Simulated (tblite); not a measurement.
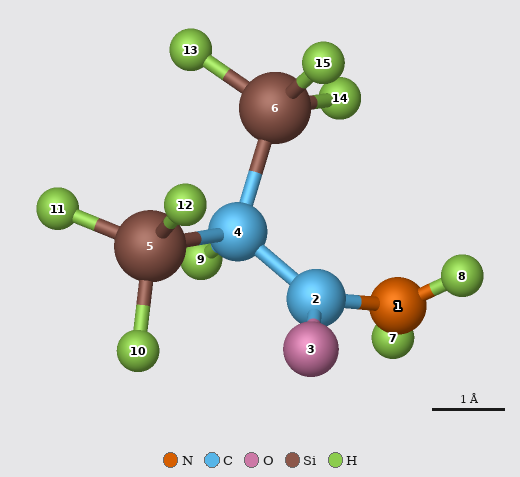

Figure 1. The input geometry (ball-and-stick view, seen at a tilt; atoms are numbered from 1 in the order of the input). Bond lengths as drawn: C–C 1.48 Å, C–H 1.12 Å, C–N 1.44 Å, C–O 1.27 Å, C–Si 1.84 to 1.87 Å, H–N 1.05 to 1.06 Å and H–Si 1.45 to 1.49 Å.

## Run report: C2H9NOSi2, geometry relaxation

- system: C2H9NOSi2
- method: GFN2-xTB geometry optimisation, gas phase (tblite 0.8.0)

It belongs to a series of runs on one base structure; here: H on C replaced by CONH2.

**The input**
```
{"job": {"kind": "relax", "xc": "GFN2-xTB", "basis": "xTB"}, "charge": 0, "multiplicity": 1}
N      2.200100     0.687300     0.283800
C      1.211200    -0.314500    -0.031000
O      1.506700    -1.552500     0.043900
C     -0.164800     0.069900    -0.431200
Si    -1.073500    -1.543300    -0.711700
Si    -1.021000     1.190900     0.749100
H      2.625800     1.284400    -0.464000
H      2.454200     0.808800     1.306700
H     -0.095700     0.553200    -1.434500
H     -0.156600    -2.369800    -1.547400
H     -2.268600    -1.290100    -1.526000
H     -1.355800    -2.232000     0.548700
H     -2.357500     1.536200     0.206900
H     -0.315500     2.491600     0.883100
H     -1.193200     0.687800     2.101500
```

The first line tells a small driver script what to run in tblite; the rest is the geometry in Å.

Launched with:
```bash
OMP_NUM_THREADS=1 python <driver script> task.json out
```

**The program's output**
```
step      E/eV     max force
  0    -524.42691    4.159
  1    -524.71755    3.763
  2    -524.85742    0.780
  3    -524.89916    0.677
  4    -524.95039    0.726
  5    -525.02398    1.057
  6    -525.13702    1.911
  7    -525.22167    1.284
  8    -525.33130    1.631
  9    -525.37781    1.209
 10    -525.43625    0.809
 11    -525.47117    0.583
 12    -525.52119    0.668
 13    -525.54154    0.577
 14    -525.58703    0.682
 15    -525.61367    0.741
 16    -525.64501    0.644
 17    -525.66714    0.962
 18    -525.68524    0.369
 19    -525.70138    0.354
 20    -525.71163    0.452
 21    -525.72600    0.412
 22    -525.73545    0.389
 23    -525.74097    0.587
 24    -525.74813    0.178
 25    -525.75180    0.131
 26    -525.75611    0.163
 27    -525.75873    0.167
 28    -525.76090    0.111
 29    -525.76267    0.109
 30    -525.76414    0.100
 31    -525.76515    0.096
 32    -525.76592    0.103
 33    -525.76655    0.067
 34    -525.76759    0.080
 35    -525.76869    0.104
 36    -525.77001    0.134
 37    -525.77096    0.119
 38    -525.77173    0.078
 39    -525.77249    0.072
 40    -525.77325    0.063
 41    -525.77377    0.050
 42    -525.77407    0.060
 43    -525.77433    0.057
 44    -525.77462    0.063
 45    -525.77488    0.039
 46    -525.77505    0.027
 47    -525.77515    0.034
 48    -525.77524    0.036
 49    -525.77537    0.037
 50    -525.77550    0.027
 51    -525.77560    0.024
 52    -525.77567    0.024
 53    -525.77573    0.029
 54    -525.77581    0.027
 55    -525.77588    0.018
 56    -525.77593    0.016
 57    -525.77597    0.018
 58    -525.77600    0.014
 59    -525.77603    0.014
 60    -525.77606    0.018
 61    -525.77610    0.022
 62    -525.77615    0.022
 63    -525.77620    0.017
 64    -525.77623    0.012
 65    -525.77625    0.013
 66    -525.77627    0.017
 67    -525.77630    0.019
 68    -525.77636    0.017
 69    -525.77642    0.022
 70    -525.77647    0.018
 71    -525.77651    0.016
 72    -525.77653    0.014
 73    -525.77655    0.015
 74    -525.77658    0.015
 75    -525.77662    0.017
 76    -525.77665    0.015
 77    -525.77667    0.010
```

**Trajectory as extended XYZ (Å, eV, eV/Å), 7 of the 78 frames kept, from step=0 to step=77**
```
15
Properties=species:S:1:pos:R:3:forces:R:3 step=0 energy=-524.42691
N     2.2001    0.6873    0.2838   -0.4240  -0.0390   0.4210
C     1.2112   -0.3145   -0.0310    1.8850  -2.7900   0.3650
O     1.5067   -1.5525    0.0439   -0.8960   4.0450   0.3600
C    -0.1648    0.0699   -0.4312    1.1980  -0.0170  -1.4170
Si   -1.0735   -1.5433   -0.7117    0.3470  -1.4710  -0.5890
Si   -1.0210    1.1909    0.7491   -0.7160   1.6850   0.6290
H     2.6258    1.2844   -0.4640   -0.9250  -0.8360   1.4940
H     2.4542    0.8088    1.3067   -0.1000  -0.3590  -2.2740
H    -0.0957    0.5532   -1.4345   -0.0160   0.0660   0.6730
H    -0.1566   -2.3698   -1.5474   -0.5270   0.1890   0.1480
H    -2.2686   -1.2901   -1.5260   -0.0710   0.0780   0.1750
H    -1.3558   -2.2320    0.5487   -0.0560   0.1560  -0.0880
H    -2.3575    1.5362    0.2069    0.2480  -0.1790   0.0570
H    -0.3155    2.4916    0.8831   -0.0050  -0.2730  -0.0610
H    -1.1932    0.6878    2.1015    0.0580  -0.2550   0.1060
15
Properties=species:S:1:pos:R:3:forces:R:3 step=13 energy=-525.54154
N     1.9989    0.8035    0.4075    0.4930  -0.0980   0.2230
C     1.1645   -0.2396    0.0842    0.0090  -0.5750   0.0410
O     1.4272   -1.3770    0.4327   -0.1310  -0.1550   0.1950
C    -0.1282    0.0738   -0.5263   -0.1800   0.0530  -0.2750
Si   -0.9953   -1.6175   -0.8041   -0.1710   0.2500   0.0570
Si   -0.9828    1.2291    0.7155   -0.2490   0.0970   0.2740
H     2.2942    1.3818   -0.3580   -0.0930   0.3540   0.0230
H     2.7701    0.4858    0.9943   -0.0010   0.1390  -0.2830
H    -0.0211    0.6716   -1.4300    0.0620  -0.0800  -0.1650
H    -0.2310   -2.5178   -1.6608    0.0580   0.0930   0.0200
H    -2.2885   -1.2956   -1.4494    0.1780  -0.0200  -0.0360
H    -1.3297   -2.1945    0.4903    0.0780  -0.0690   0.0450
H    -2.3136    1.5041    0.1955   -0.1770   0.0510  -0.0960
H    -0.2525    2.4889    0.8561    0.0600   0.0140  -0.0480
H    -1.1166    0.6114    2.0306    0.0660  -0.0560   0.0240
15
Properties=species:S:1:pos:R:3:forces:R:3 step=26 energy=-525.75611
N     2.1159    0.6484    0.2609    0.0230   0.0280  -0.0620
C     1.1480   -0.2931    0.1598   -0.0170   0.0280  -0.0060
O     1.2824   -1.4018    0.6466    0.0310  -0.0690  -0.0260
C    -0.1172    0.0892   -0.5141   -0.0040   0.0170   0.0030
Si   -1.0023   -1.5908   -0.7812    0.1050   0.1200   0.0340
Si   -1.0355    1.2396    0.6937    0.0160  -0.0760  -0.0140
H     2.0184    1.5575   -0.1518   -0.0280   0.0000  -0.0120
H     2.9728    0.4297    0.7386    0.0490  -0.0540   0.0120
H     0.0803    0.6344   -1.4415   -0.0320  -0.0730   0.0580
H    -0.1817   -2.4223   -1.6554    0.0380  -0.0170   0.0250
H    -2.2508   -1.2671   -1.4860   -0.0360  -0.0110  -0.0070
H    -1.3071   -2.2129    0.4995   -0.0470  -0.0050  -0.0590
H    -2.3725    1.5296    0.1891   -0.0330   0.0280  -0.0360
H    -0.2647    2.4822    0.8263   -0.0140   0.0740  -0.0090
H    -1.0905    0.5854    1.9934   -0.0490   0.0100   0.0990
15
Properties=species:S:1:pos:R:3:forces:R:3 step=38 energy=-525.77173
N     2.1543    0.6216    0.2023   -0.0560   0.0370  -0.0230
C     1.1673   -0.3048    0.1499   -0.0080   0.0120  -0.0090
O     1.3163   -1.4244    0.6095   -0.0190   0.0150  -0.0220
C    -0.1177    0.0904   -0.4788   -0.0140   0.0100   0.0370
Si   -0.9901   -1.5855   -0.7801   -0.0160  -0.0230   0.0120
Si   -1.0500    1.2410    0.7176   -0.0220   0.0390   0.0110
H     2.0107    1.5622   -0.1214    0.0210  -0.0690   0.0300
H     3.0023    0.3978    0.6943    0.0540   0.0060  -0.0230
H     0.0549    0.6421   -1.4051    0.0220  -0.0160   0.0050
H    -0.1334   -2.4204   -1.6178   -0.0220   0.0250   0.0090
H    -2.2359   -1.2692   -1.5015    0.0580  -0.0040  -0.0200
H    -1.3549   -2.2277    0.4746    0.0120   0.0070   0.0070
H    -2.3697    1.5355    0.1636   -0.0150  -0.0170   0.0000
H    -0.3084    2.5105    0.8262    0.0070  -0.0330   0.0100
H    -1.1500    0.6389    2.0448   -0.0010   0.0100  -0.0270
15
Properties=species:S:1:pos:R:3:forces:R:3 step=51 energy=-525.77560
N     2.1551    0.6172    0.2050    0.0080   0.0090   0.0080
C     1.1647   -0.3041    0.1530    0.0110  -0.0150  -0.0070
O     1.3178   -1.4332    0.5885   -0.0120   0.0130   0.0040
C    -0.1259    0.0969   -0.4583    0.0080  -0.0100  -0.0090
Si   -0.9835   -1.5862   -0.7691    0.0050   0.0030   0.0010
Si   -1.0670    1.2523    0.7247    0.0050  -0.0150  -0.0090
H     2.0185    1.5588   -0.1149   -0.0020  -0.0240   0.0030
H     3.0295    0.3737    0.6407   -0.0110   0.0030  -0.0150
H     0.0505    0.6413   -1.3884   -0.0050   0.0130   0.0040
H    -0.1196   -2.4163   -1.6020    0.0040   0.0060   0.0130
H    -2.2036   -1.2702   -1.5308    0.0030  -0.0060   0.0070
H    -1.3630   -2.2245    0.4831    0.0000   0.0110  -0.0090
H    -2.3842    1.5304    0.1566   -0.0060   0.0110   0.0040
H    -0.3150    2.5131    0.8363   -0.0050   0.0090   0.0040
H    -1.1790    0.6588    2.0536   -0.0040  -0.0070   0.0000
15
Properties=species:S:1:pos:R:3:forces:R:3 step=64 energy=-525.77623
N     2.1544    0.6145    0.2088    0.0020   0.0020  -0.0060
C     1.1618   -0.3033    0.1523    0.0060  -0.0030  -0.0040
O     1.3078   -1.4339    0.5868    0.0000   0.0080   0.0090
C    -0.1263    0.1028   -0.4599    0.0060   0.0050   0.0000
Si   -0.9779   -1.5833   -0.7678   -0.0010   0.0030   0.0030
Si   -1.0717    1.2512    0.7263    0.0010   0.0010   0.0000
H     2.0254    1.5504   -0.1288    0.0020   0.0000  -0.0010
H     3.0359    0.3642    0.6250   -0.0020  -0.0040   0.0020
H     0.0522    0.6537   -1.3856   -0.0090  -0.0020  -0.0080
H    -0.1039   -2.4165   -1.5855    0.0000  -0.0010  -0.0030
H    -2.1968   -1.2783   -1.5347    0.0010   0.0010  -0.0090
H    -1.3663   -2.2099    0.4865   -0.0020  -0.0030   0.0080
H    -2.3881    1.5379    0.1588    0.0030  -0.0020   0.0020
H    -0.3234    2.5140    0.8467   -0.0030  -0.0080   0.0080
H    -1.1876    0.6445    2.0491   -0.0020   0.0030  -0.0020
15
Properties=species:S:1:pos:R:3:forces:R:3 step=77 energy=-525.77667
N     2.1625    0.6108    0.1906   -0.0060   0.0020  -0.0040
C     1.1590   -0.2960    0.1509    0.0030  -0.0010   0.0020
O     1.2951   -1.4207    0.6042    0.0060  -0.0010   0.0030
C    -0.1277    0.1090   -0.4632    0.0020  -0.0020   0.0020
Si   -0.9752   -1.5808   -0.7655   -0.0010  -0.0020   0.0030
Si   -1.0751    1.2475    0.7310   -0.0020  -0.0030   0.0000
H     2.0422    1.5479   -0.1469   -0.0060  -0.0010  -0.0080
H     3.0380    0.3556    0.6164    0.0030   0.0010   0.0030
H     0.0445    0.6600   -1.3899    0.0060   0.0060   0.0040
H    -0.0926   -2.4189   -1.5695   -0.0030   0.0030   0.0040
H    -2.1859   -1.2840   -1.5487    0.0000   0.0030  -0.0030
H    -1.3750   -2.1967    0.4910   -0.0020  -0.0030  -0.0030
H    -2.3875    1.5399    0.1577   -0.0020   0.0040   0.0010
H    -0.3266    2.5075    0.8738    0.0030  -0.0060  -0.0020
H    -1.2003    0.6269    2.0463   -0.0030   0.0000  -0.0010
```

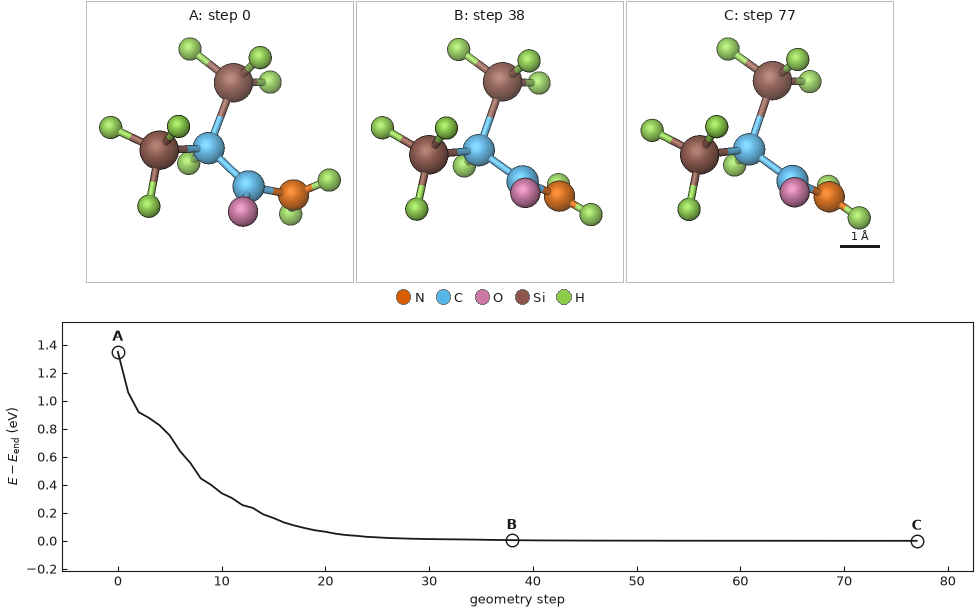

Figure 2. Frames of the relaxation (ball-and-stick view, seen at a tilt) above the curves, on which the letters mark them (steps are counted from 0).

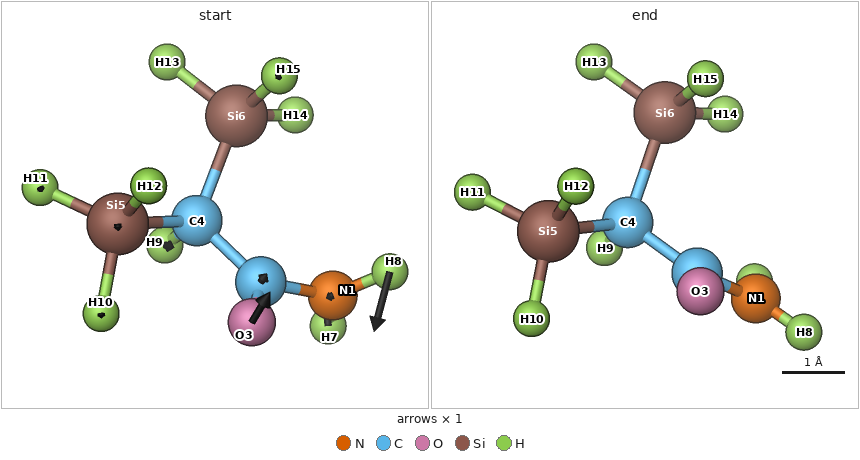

Figure 3. Before (left) and after (right) the relaxation, at one scale (ball-and-stick view, seen at a tilt). The black arrows give the displacements, at true length. H8 moves most after the best rigid fit: 1.01 Å. By element the largest moves are H 1.01 Å, O 0.61 Å, C 0.19 Å, N 0.12 Å, Si 0.12 Å. Distances before and after: N1–C2 1.442 → 1.353 Å, C4–Si6 1.839 → 1.903 Å, C2–O3 1.275 → 1.220 Å, N1–H8 1.061 → 1.006 Å. Among the angles that change: Si5–C4–H9 105.6° → 112.4°, C4–Si6–H15 116.2° → 110.7°, H11–Si5–H12 113.7° → 108.6°. The energy falls by 1.350 eV in 77 geometry steps. Largest force component: 4 eV/Å at the start, 0.008 eV/Å at the end. (Atoms are counted from 1 in the order of the input.)

**Key numbers**

- outcome: converged
- total energy: −525.7767 eV
- hardware: 1 CPU thread, shared host
- peak memory: 0.18 GiB

Cost: the GFN2-xTB geometry optimisation behind this (15 atoms in its input) took 0.41 s (wall time) on one thread of Arm Neoverse V2. The machine was shared with other jobs, which can slow a run.
